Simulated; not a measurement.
A series of calculations on GaNH$_{5}$Cl

## 1. Relaxation

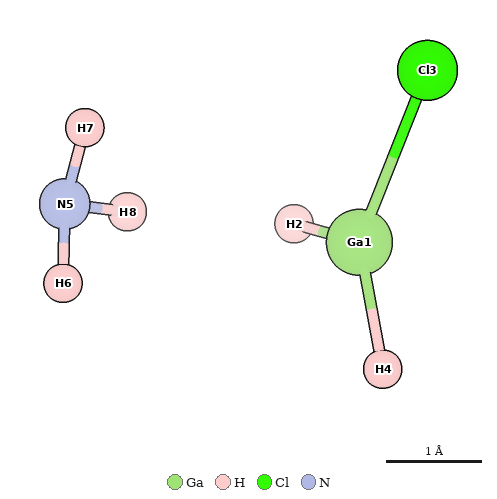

Starting structure of GaNH5Cl. A ball-and-stick model, seen from a free direction.

The run was meant to prepare an end point of a later path (reaction) calculation, from a guessed geometry; whether the relaxed structure still is that end point isn't judged here.

These are results of RHF/def2-SVP, not measurements.

Input file:
```yaml
crystal:
  periodic: [false, false, false]
  atoms:
    - { symbol: Ga, position_ang: [-0.003824, 0.249446, -0.062365] }
    - { symbol: H, position_ang: [0.014723, 0.305086, 1.502565] }
    - { symbol: Cl, position_ang: [1.906631, 0.574353, -1.050636] }
    - { symbol: H, position_ang: [-1.228917, 0.005821, -0.992024] }
    - { symbol: "N", position_ang: [0.458601, -2.474706, 1.403459] }
    - { symbol: H, position_ang: [-0.293593, -2.815456, 0.833958] }
    - { symbol: H, position_ang: [1.325985, -2.485847, 0.899429] }
    - { symbol: H, position_ang: [0.259195, -1.536297, 1.770214] }
basis:
  gaussian: { orbitals: def2-SVP }
hamiltonian:
  xc: hf
relax:
  f_tol: 0.03
  max_steps: 50
```

Command:
```bash
dft run input.yaml --threads 1 --pin off --max-ram 2048MiB --backend cpu --events-out ev --progress --plain --runs-dir out
```

Question: What does the optimiser find from here?

Answer: The energy falls by 115.7 kJ/mol in 13 accepted moves (15 points after the start). The largest force component goes from 1.4 to 0.029 eV/Å. The line search rejected the trial steps at points 4, 10 of the run, counted from 0. N5 moves most after the best rigid fit: 0.65 Å. Largest moves by element: N 0.65 Å, H 0.59 Å, Cl 0.49 Å, Ga 0.34 Å. Among the contacts that change: Ga1–N5 3.128 → 2.169 Å, Ga1–Cl3 2.175 → 2.231 Å, N5–H8 1.027 → 1.007 Å, Ga1–H4 1.557 → 1.573 Å. New bonds form, among them: Ga1–N5 (3.13 → 2.17 Å). Bond angles that change, for instance: H6–N5–H8 111.6° → 108.1°, H6–N5–H7 111.1° → 107.8°, H2–Ga1–H4 127.7° → 124.7°. The run took 32 s on 1 thread of Arm Neoverse V1 (shared host), peak memory 0.17 GiB.

Step by step:

| step | E − E(0), kJ/mol | largest force component, eV/Å | note |
| --- | --- | --- | --- |
| 0 | 0.00 | 1.4133 |  |
| 1 | -11.25 | 0.5496 |  |
| 2 | -16.05 | 0.4030 |  |
| 3 | -19.61 | 0.2647 |  |
| 4 | -19.03 | 1.5388 | rejected |
| 5 | -21.99 | 0.6131 |  |
| 6 | -23.86 | 0.7336 |  |
| 7 | -27.35 | 0.9509 |  |
| 8 | -37.85 | 1.9038 |  |
| 9 | -75.60 | 2.0598 |  |
| 10 | -44.03 | 7.1414 | rejected |
| 11 | -104.62 | 1.1866 |  |
| 12 | -114.42 | 0.1559 |  |
| 13 | -115.53 | 0.0686 |  |
| 14 | -115.54 | 0.0709 |  |
| 15 | -115.70 | 0.0294 |  |

The structure at the end:

```xyz
8

Ga   -0.0079   -0.0048    0.1690
H    -0.1132    0.8764    1.4677
Cl    1.9700    0.1357   -0.8529
H    -1.2039   -0.3069   -0.8077
N     0.3802   -1.9742    0.9914
H    -0.2556   -2.6757    0.6461
H     1.3105   -2.2265    0.6929
H     0.3587   -2.0015    1.9981
```

After the run, drawn alike:

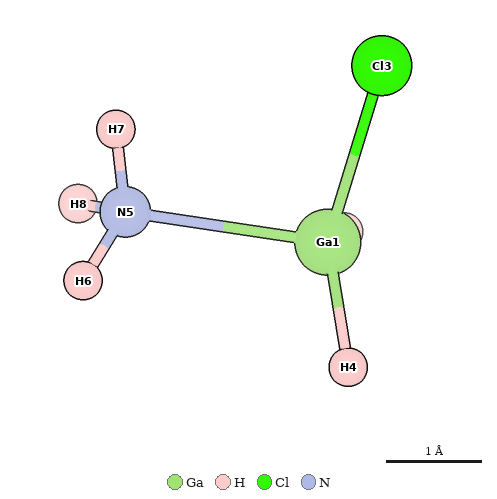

Limits of the set-up: Hartree-Fock leaves out electron correlation.

## 2. Relaxation

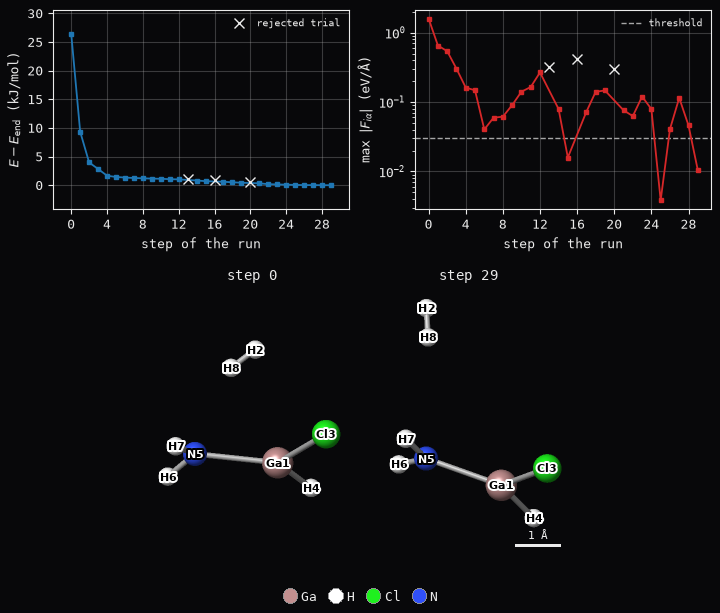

First and last geometry of a relaxation of GaNH5Cl, with the history of the run. Style: ball-and-stick. Shown at a tilt.

The run was meant to prepare an end point of a later path (reaction) calculation, from a guessed geometry; whether the relaxed structure still is that end point isn't judged here.

These are results of an electronic-structure code, RHF/def2-SVP, not measurements. Settings: no spin polarisation; force threshold 0.03 eV/Å; at most 50 steps.

**What do the curves and the structures tell?**

It converged. H2 moves most after the best rigid fit: 1.46 Å. Largest moves by element: H 1.46 Å, Cl 0.86 Å, Ga 0.59 Å, N 0.37 Å. Near-neighbour distances that change, for instance: Ga1–N5 1.883 → 1.805 Å, H2–H8 0.714 → 0.747 Å, Ga1–Cl3 2.163 → 2.168 Å. Among the angles between lasting bonds that change: Ga1–N5–H7 120.1° → 123.9°, Ga1–N5–H6 121.4° → 124.4°. Over 26 accepted moves (29 points after the start) the energy falls by 26.5 kJ/mol. The largest force component goes from 1.6 to 0.01 eV/Å. The line search rejected the trial steps at points 13, 16, 20 of the run, counted from 0. The forces were under the threshold at step 15 (counted from 0), but the run went on from there. Cost: 55 s on 1 thread of Arm Neoverse V1, with other jobs on the host, peak memory 0.17 GiB.

| step | E − E(0), kJ/mol | largest force component, eV/Å | note |
| --- | --- | --- | --- |
| 0 | 0.00 | 1.5985 |  |
| 1 | -17.10 | 0.6542 |  |
| 2 | -22.48 | 0.5420 |  |
| 3 | -23.61 | 0.3034 |  |
| 4 | -24.79 | 0.1620 |  |
| 5 | -25.01 | 0.1479 |  |
| 6 | -25.11 | 0.0404 |  |
| 7 | -25.20 | 0.0597 |  |
| 8 | -25.25 | 0.0616 |  |
| 9 | -25.30 | 0.0906 |  |
| 10 | -25.33 | 0.1413 |  |
| 11 | -25.40 | 0.1649 |  |
| 12 | -25.43 | 0.2677 |  |
| 13 | -25.31 | 0.3192 | rejected |
| 14 | -25.63 | 0.0797 |  |
| 15 | -25.74 | 0.0159 |  |
| 16 | -25.49 | 0.4185 | rejected |
| 17 | -25.86 | 0.0727 |  |
| 18 | -25.94 | 0.1410 |  |
| 19 | -26.02 | 0.1471 |  |
| 20 | -25.85 | 0.2980 | rejected |
| 21 | -26.12 | 0.0763 |  |
| 22 | -26.27 | 0.0629 |  |
| 23 | -26.32 | 0.1203 |  |
| 24 | -26.36 | 0.0793 |  |
| 25 | -26.40 | 0.0038 |  |
| 26 | -26.43 | 0.0407 |  |
| 27 | -26.44 | 0.1150 |  |
| 28 | -26.45 | 0.0461 |  |
| 29 | -26.46 | 0.0105 |  |

Limits of the set-up: the start holds two separate molecules, 2.3 Å apart at their closest, whose relative position is a soft coordinate and is computed without a dispersion correction; Hartree-Fock leaves out electron correlation.

## 3. Path

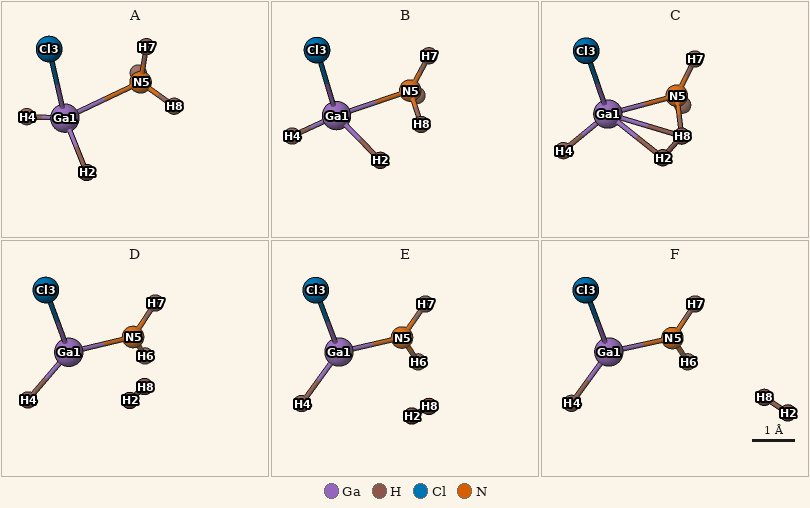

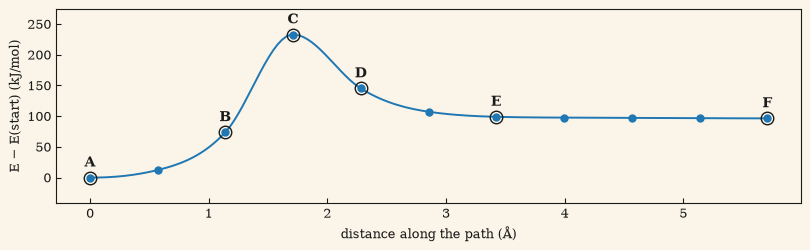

NEB run on GaNH₅Cl. Images are numbered from 0 (start) to 10 (end). Frames A to F are images 0, 2, 3, 4, 6, 10. The picture is a ball-and-stick view, seen at a tilt.

These are results of RHF/def2-SVP, not measurements. Run with 9 movable images; climbing image; force threshold 0.03 eV/Å; iteration limit 60; starting path through a guess of the saddle point.

> What happens along the path, and what is the barrier?

The energy climbs by 233.0 kJ/mol to image 3 and then falls by 136.6 kJ/mol, so the end point sits at +96.4 kJ/mol. Breaking: Ga1–H2 (1.57 → 1.87 at the top → 4.66 Å), N5–H8 (1.01 → 1.41 at the top → 3.01 Å). Forming: H2–H8 (2.96 → 0.99 at the top → 0.75 Å). The band is converged.

Limits of the set-up: Hartree-Fock leaves out electron correlation.

Cost: 4.2 min on 1 thread of Arm Neoverse V1 (shared host), peak memory 0.19 GiB.
